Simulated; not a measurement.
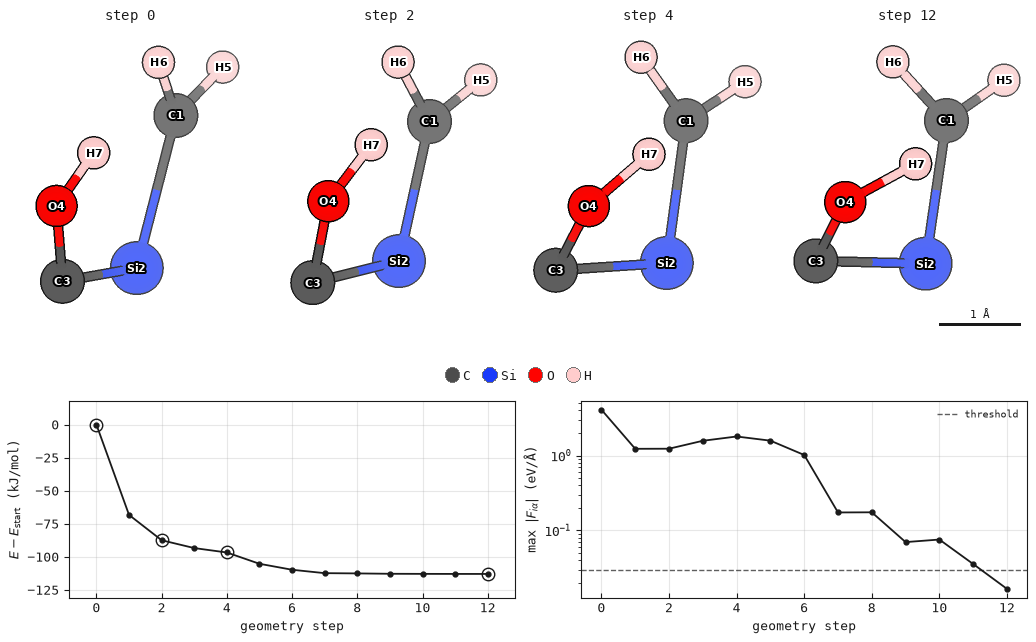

Frames of a relaxation of C2H3OSi (charge −1), marked on the history of the run. Style: ball-and-stick. Shown from a free direction.



Level of theory: RKS PBE-D4/def2-SVPD. Set-up: force threshold 0.03 eV/Å; at most 250 steps.

> Describe the path.

The largest move after the best rigid fit is that of H7, 0.58 Å. Largest moves by element: H 0.58 Å, C 0.46 Å, Si 0.23 Å, O 0.22 Å. Some distances before and after: C1–Si2 1.972 → 1.808 Å, O4–H7 0.919 → 1.022 Å, C1–H5 1.192 → 1.107 Å, Si2–C3 2.026 → 1.943 Å. Among the angles between lasting bonds that change: Si2–C3–O4 126.9° → 111.8°, C3–O4–H7 97.9° → 109.4°, C1–Si2–C3 97.9° → 93.7°. Among other motions, groups turn about Si2–C3 by about 40°. Over 12 geometry steps the energy falls by 112.9 kJ/mol. The largest force component goes from 4.1 to 0.017 eV/Å. The run took 24 s on 2 threads of Arm Neoverse V2 (shared host). From step 0 to 2: H7 moves most (0.30 Å), energy −87.4 kJ/mol. From step 2 to 4: H7 moves most (0.30 Å), energy −9.27 kJ/mol. From step 4 to 12: H7 moves most (0.18 Å), energy −16.2 kJ/mol.

| step | E − E(0), kJ/mol | largest force component, eV/Å |
| --- | --- | --- |
| 0 | 0.00 | 4.0857 |
| 1 | -68.25 | 1.2285 |
| 2 | -87.40 | 1.2319 |
| 3 | -93.33 | 1.5721 |
| 4 | -96.67 | 1.7937 |
| 5 | -105.21 | 1.5777 |
| 6 | -109.72 | 1.0159 |
| 7 | -112.29 | 0.1737 |
| 8 | -112.49 | 0.1745 |
| 9 | -112.77 | 0.0698 |
| 10 | -112.84 | 0.0755 |
| 11 | -112.87 | 0.0356 |
| 12 | -112.89 | 0.0166 |
